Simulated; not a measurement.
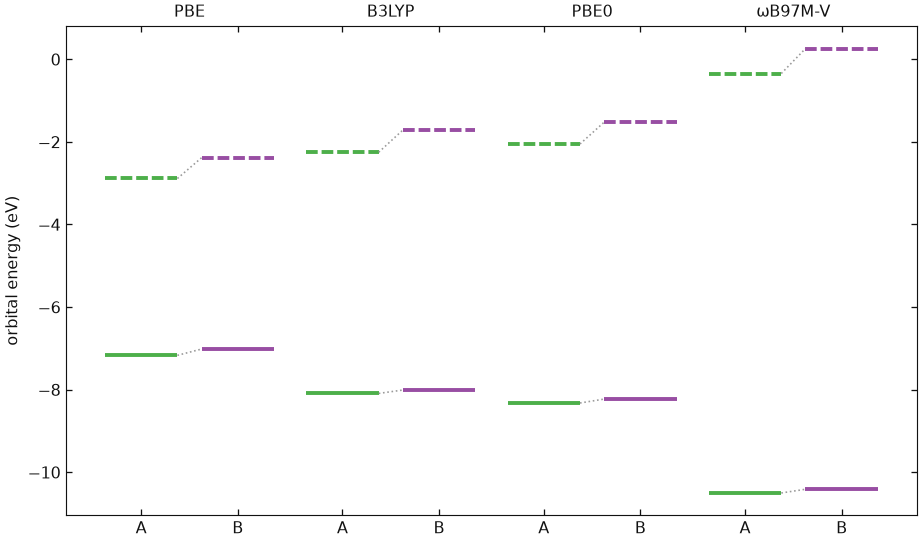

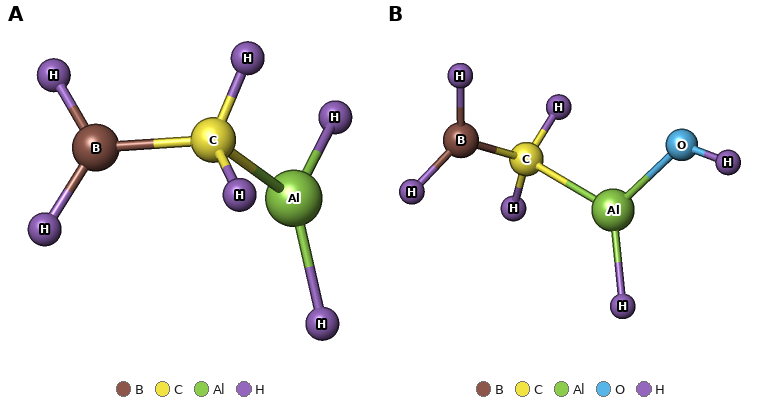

One change: A, CH₆AlB (SMILES B[CH2][AlH2]), becomes B, CH₆AlBO (SMILES B[CH2][AlH][OH]). H on Al is replaced by OH. HOMO (solid) and LUMO (dashed) computed in def2-TZVPP at PBE0-D4/def2-TZVP geometries, both minima by their frequencies, gas phase. Empty levels above zero depend strongly on the basis.

Q: What does the change do to HOMO and LUMO?

A: PBE: the HOMO rises by 0.15 eV, the LUMO rises by 0.50 eV, and the separation goes from 4.28 to 4.63 eV. B3LYP: the HOMO rises by 0.08 eV, the LUMO rises by 0.54 eV, and the separation goes from 5.84 to 6.30 eV. PBE0: the HOMO rises by 0.09 eV, the LUMO rises by 0.53 eV, and the separation goes from 6.27 to 6.71 eV. ωB97M-V: the HOMO rises by 0.09 eV, the LUMO rises by 0.60 eV, and the separation goes from 10.16 to 10.67 eV.

Q: Do the functionals agree on the effect?

A: They agree on the direction for both levels; the HOMO shift lies between 0.08 and 0.15 eV and the LUMO shift between 0.50 and 0.60 eV, while the separations themselves differ by up to 6.0 eV between functionals.

Caveats: one conformer of each flexible molecule.
